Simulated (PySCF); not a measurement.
System: C3H8FN2Si (doublet).

Input

```
{"job": {"kind": "epr", "basis": "pcH-1"}, "charge": 0, "multiplicity": 2}
C     -1.745816    -0.492689     0.447722
C     -0.754294     0.203875    -0.503650
C      0.217244    -0.757785    -1.094167
N      1.506897    -0.567427    -0.637215
Si     1.634932     0.693471     0.530443
F      2.745090     1.780855     0.108990
N      0.045424     1.198328     0.187156
H     -2.334960    -1.225020    -0.097375
H     -2.419865     0.235988     0.894164
H     -1.196112    -0.995349     1.240133
H     -1.341619     0.705683    -1.290589
H     -0.084398    -1.712245    -1.481911
H      2.191660    -1.257226    -0.888859
H      2.014762     0.305170     1.878241
H     -0.483360     1.892358     0.685007
```

Run with:

```sh
OMP_NUM_THREADS=1 python probes_run.py task.json out
```

Geometry: GFN2-xTB.

Level of theory: UKS B3LYP, pcH-1 on C F H N Si, non-relativistic, mean-field spin-orbit, GIAO (PySCF 2.14.0, density-fitted response routines).

**What will maps of the electron density, electron localisation function and spin density show?**

C–N (1.38 Å): ρ at the midpoint is about 2.2 e/Å³; the ELF peaks at about 0.90 between the atoms; a covalent bond.
C–C (1.49 Å): ρ at the midpoint is about 1.8 e/Å³; the ELF peaks at about 0.95 between the atoms (a covalent bond).
Si–N (1.72 Å): ρ at the midpoint is about 1.1 e/Å³; the ELF peaks at about 0.90 between the atoms: a polar covalent bond.
N–H (1.00 Å): the density is about 2.9 e/Å³ at the midpoint; the ELF climbs to about 1 towards the hydrogen, as it does in any bond to H; a covalent bond by its length.
The unpaired spin (1 electron) lies mostly on C3 (about 0.6) and N4 (about 0.2), in electrons by Hirshfeld's partition.

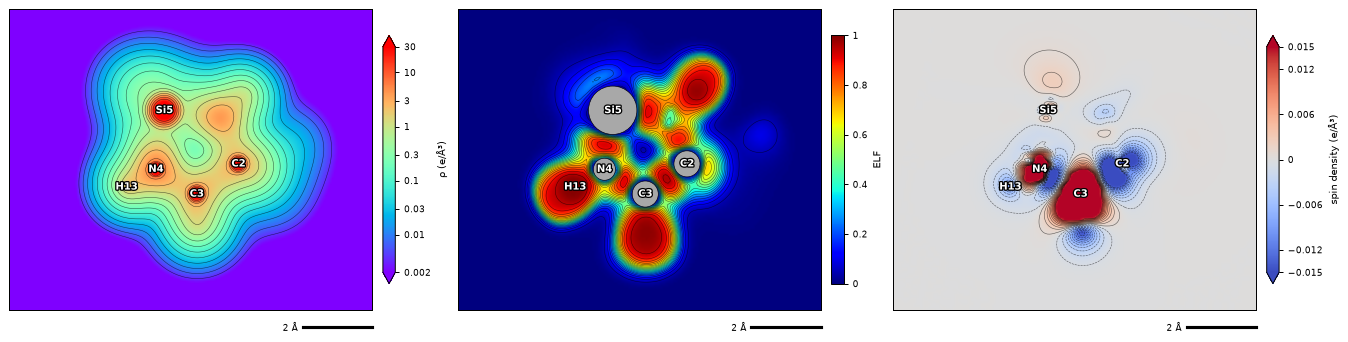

Computed electron density, electron localisation function and spin density on the plane of atoms C3, N4 and Si5, in this order. Grey discs cover the atomic cores in the ELF map. 

The PySCF run behind this (15 atoms in its input) took 82 s (wall time) on one thread of Arm Neoverse V1, with a peak memory of 0.97 GiB. The host was shared, so the time is rough.
